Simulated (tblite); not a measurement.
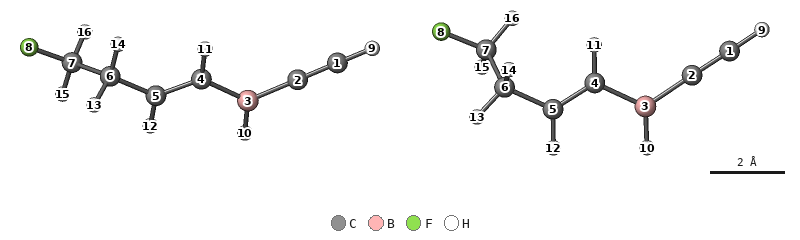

Two geometries of C6H8BF, drawn at one scale. One is the start of a relaxation, the other its converged end. A ball-and-stick model, seen face on.

The calculation used tblite 0.8.0, GFN2-xTB geometry optimisation, gas phase. 

Which one is relaxed?

The left one is the relaxed one. After 131 geometry steps the energy has fallen by 2.61 kcal/mol. H16 moves most after the best rigid fit: 1.01 Å. By element the largest moves are H 1.01 Å, F 0.57 Å, C 0.52 Å, B 0.28 Å. Some distances before and after: B3–C4 1.574 → 1.545 Å, C2–B3 1.525 → 1.504 Å, C6–H14 1.111 → 1.092 Å, C5–C6 1.505 → 1.493 Å. Among the angles between lasting bonds that change: C4–C5–C6 122.0° → 125.3°, C6–C5–H12 117.9° → 114.9°, C5–C4–H11 119.7° → 117.0°. Groups turn about C5–C6 by about 55°. Cost: 1.2 s on 1 thread of Arm Neoverse N1 (shared host).
